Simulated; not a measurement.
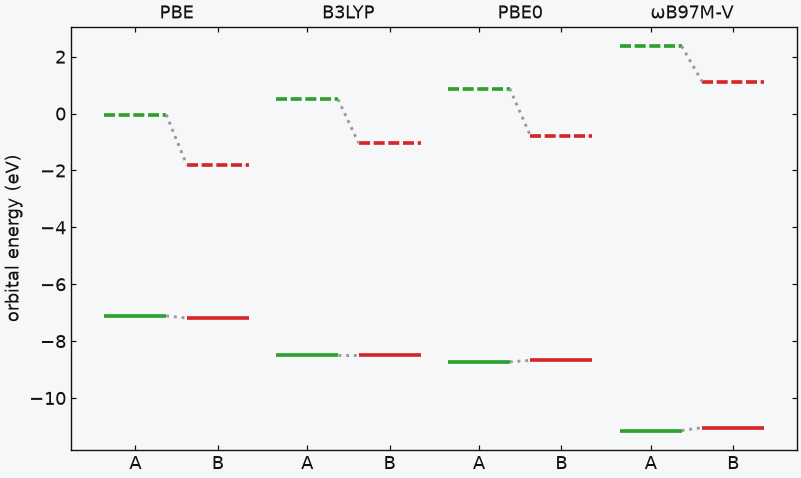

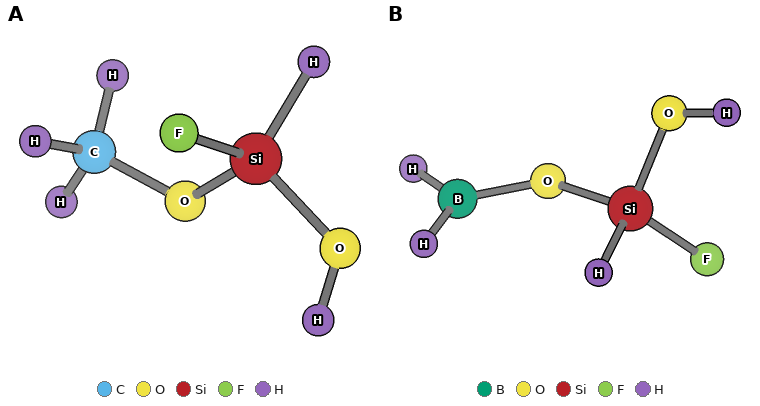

One change: A, CH₅FO₂Si (SMILES CO[Si@H](O)F), becomes B, BSiH₄O₂F (SMILES BO[Si@H](O)F). CH₃ on O is replaced by BH₂. HOMO (solid) and LUMO (dashed) computed in def2-TZVPP at PBE0-D4/def2-TZVP geometries, both minima by their frequencies, gas phase. Empty levels above zero depend strongly on the basis.

### What does the change do to HOMO and LUMO?

PBE: the HOMO falls by 0.08 eV, the LUMO falls by 1.78 eV, and the separation goes from 7.07 to 5.37 eV. B3LYP: the HOMO hardly moves, the LUMO falls by 1.54 eV, and the separation goes from 8.99 to 7.45 eV. PBE0: the HOMO rises by 0.05 eV, the LUMO falls by 1.66 eV, and the separation goes from 9.60 to 7.89 eV. ωB97M-V: the HOMO rises by 0.10 eV, the LUMO falls by 1.25 eV, and the separation goes from 13.52 to 12.16 eV.

### Do the functionals agree on the effect?

Not on every direction; the HOMO shift lies between −0.08 and 0.10 eV and the LUMO shift between −1.78 and −1.25 eV, while the separations themselves differ by up to 6.8 eV between functionals.

Known limits of this run: one conformer of each flexible molecule.
